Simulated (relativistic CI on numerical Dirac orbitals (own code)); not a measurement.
```
atom Ru  Z=44  charge=5  electrons=39
nucleus A=102  rms_radius_fm=4.4809
hamiltonian dirac-coulomb  breit=on  qed=on  c_scale=1
orbitals kli  potential=per-configuration
slater_scale 1
correlation none
mixing on
configurations
  [Kr] 4d3
  [He] 2s2 2p5 3s2 3p6 3d10 4s2 4p6 4d4
end
absorption L2,3 T=300 lorentz=2.4 gauss=0.5
crystal_field D4h 10Dq=32350 Ds=220 Dt=700
```

Multiplet model: relativistic Dirac–Coulomb–Breit theory, one configuration a step, Slater integrals scaled by 1, 300 K, Voigt broadening (Lorentzian 2.4 eV, Gaussian 0.5 eV full widths), computed with a radial Dirac CI code.

The L₂,₃ X-ray absorption spectrum that results, with the strongest transitions as sticks:

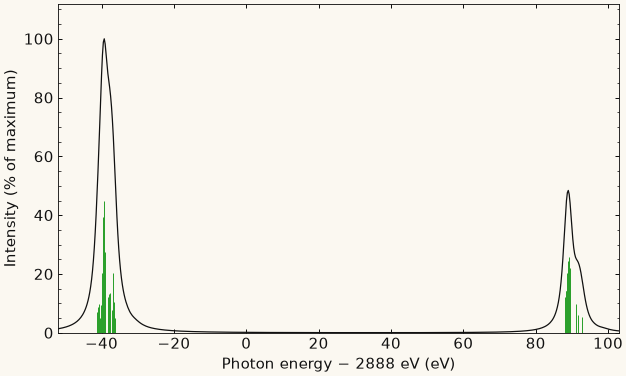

The main maxima lie at 2848.7 eV (100) and 2977.0 eV (48), heights in % of the largest; the centroid is at 2888.1 eV. The lower edge holds 0.70 of the intensity (branching ratio, edges parted at 2919 eV), and the core spin-orbit splitting of the orbitals is 133 eV. The ground state has S = 1.50.

Limits of the model: free-ion energies, so absolute edge positions are off by a few eV from solids.
